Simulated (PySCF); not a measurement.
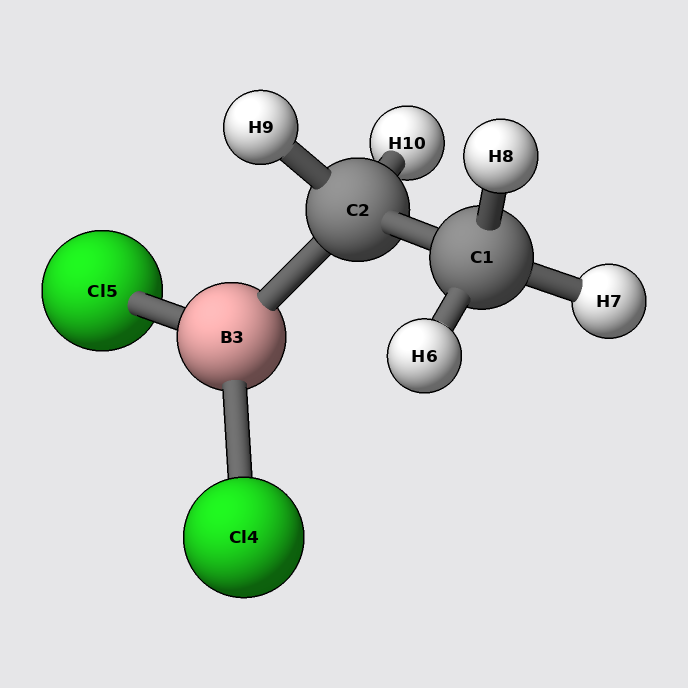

Geometry: a frame of a GFN2-xTB molecular-dynamics simulation, not a minimum. Properties computed with GIAO PBE0/pcSseg-1 NMR shielding, non-relativistic, gas phase (PySCF 2.14.0). Principal shieldings σ11 ≤ σ22 ≤ σ33, span Ω = σ33 − σ11, skew κ = 3(σiso − σ22)/Ω.

> Which Cl atom has the most anisotropic shielding?

Cl4, with a span of 613 ppm.

Give the shielding tensors of the Cl atoms.

| atom | σ11 | σ22 | σ33 | σiso | Ω | κ |
| --- | --- | --- | --- | --- | --- | --- |
| Cl4 | 332.6 | 728.6 | 945.8 | 669.0 | 613.2 | −0.29 |
| Cl5 | 458.9 | 796.9 | 925.2 | 727.0 | 466.2 | −0.45 |

Shieldings and span in ppm.

The PBE0/pcSseg-1 NMR shielding run behind this (10 atoms in its input) took 20 s of wall time on one thread (processor not recorded).
